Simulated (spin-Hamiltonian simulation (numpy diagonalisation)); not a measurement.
# Powder EPR of Tl²⁺ at 9.3 GHz

This powder spectrum is simulated, not measured: a spin Hamiltonian for Tl²⁺ (an ion with a single 6s electron) with chosen parameters was diagonalised for many field directions at 9.3 GHz.

Parameters: spin S = 1/2; g = 2.0007, 1.9999 and 2.0002 along x, y and z; A(²⁰⁵Tl) = 104000 MHz; one neighbouring K atom with an isotropic coupling of 27.4 MHz and a dipolar one of 0.150 MHz to ³⁹K; line width 18 mT from peak to peak.

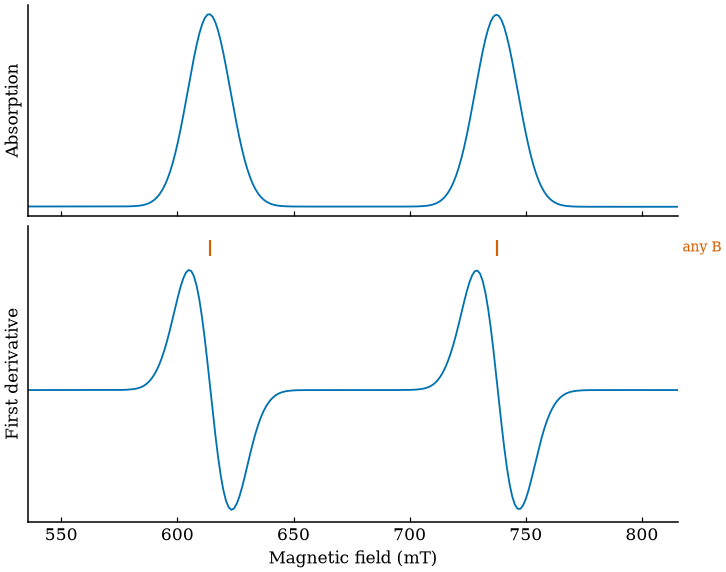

The marks above the curve show the computed positions, which hardly depend on the direction of the field, the nucleus included.

**Where do ²⁰⁵Tl atoms absorb, and why not evenly on both sides of 332 mT?** At 614.4 and 737.7 mT. The hyperfine coupling of 104 GHz isn't small beside the microwave quantum of 9.3 GHz, so electron and nuclear spin don't follow the field separately.
